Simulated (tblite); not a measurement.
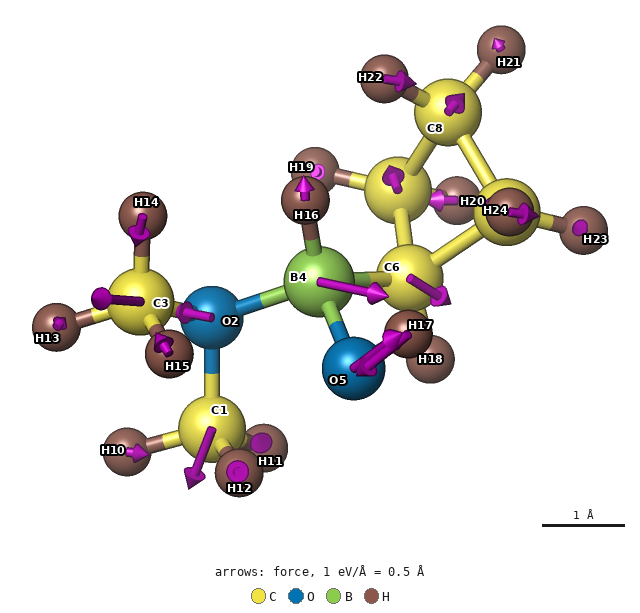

Starting geometry of C6H15BO2 with the computed forces as purple arrows. Style: ball-and-stick. Shown from a free direction.

Level of theory: tblite 0.8.0, GFN2-xTB geometry optimisation, gas phase. 

**Is this structure relaxed? If not, where do the atoms go?**

It isn't relaxed: the largest force vector, on a C atom, is 2.59 eV/Å. The final displacements follow the starting forces only in part (cosine between the two patterns 0.37). The atom that moves furthest after the best rigid fit is an H atom (1.24 Å). Largest moves by element: H 1.24 Å, B 0.91 Å, C 0.59 Å, O 0.47 Å. Near-neighbour distances that change, for instance: B–O 1.484 → 2.721 Å, B–C 2.273 → 3.304 Å, B–C 2.374 → 3.343 Å, B–O 1.497 → 1.337 Å. Bonds break: B–O (1.48 → 2.72 Å). Among the angles between lasting bonds that change: O–B–C 106.1° → 122.4°, B–O–H 106.4° → 115.8°, H–C–H 115.9° → 108.8°. Among other motions, torsion angles change about C–C by about 20°. The energy falls by 31.6 kcal/mol in 169 geometry steps.

Cost: the GFN2-xTB geometry optimisation behind this (24 atoms in its input) took 2.4 s of wall time on one thread of Arm Neoverse N1, with a peak memory of 0.18 GiB. The host was shared, so the time is rough.
